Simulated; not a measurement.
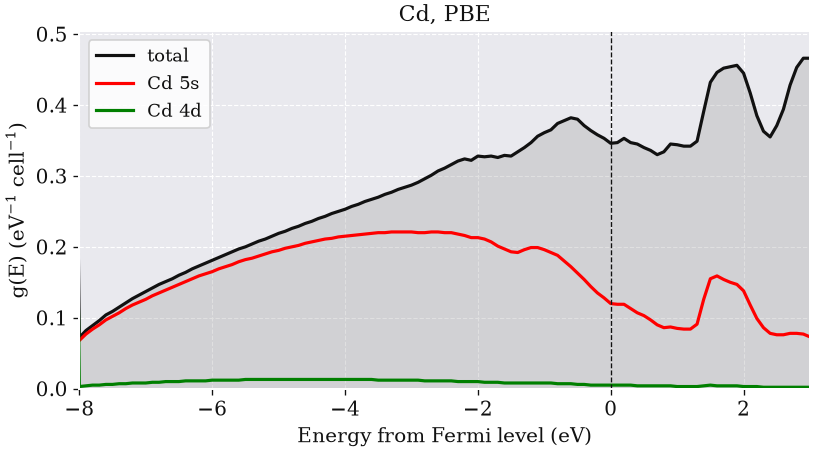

Density of states. Energies are counted from the Fermi level. The partial curves are projected on Löwdin-orthogonalised atomic shells; they sum to less than the total at higher energies, where shells without a projector contribute.

System: Cd, space group C2/m (No. 12), 1 atom in the cell.

```
Cd
1.0
     2.59631   -1.61169    0.02939
     2.59631    1.61169    0.02939
    -1.57793    0.00000    2.73129
Cd
1
Direct
  0.00000 0.00000 0.50000
```

Method: DFT PBE, scalar-relativistic, plane waves, PAW, no spin polarisation, 20×20×20 k mesh, Gaussian smearing of 0.1 eV.

Question: What is the density of states at the Fermi level?

Answer: It is a metal. The density of states at the Fermi level is about 0.35 per eV and cell (mean within 0.25 eV).

The structure is an invented one, so it need not be a known or stable phase.

Timing: the PBE single point behind this took 46 s (wall time) on one thread of Intel Xeon 6975P-C (Granite Rapids), with a peak memory of 1.2 GiB. The host was shared, and the program was a development build.
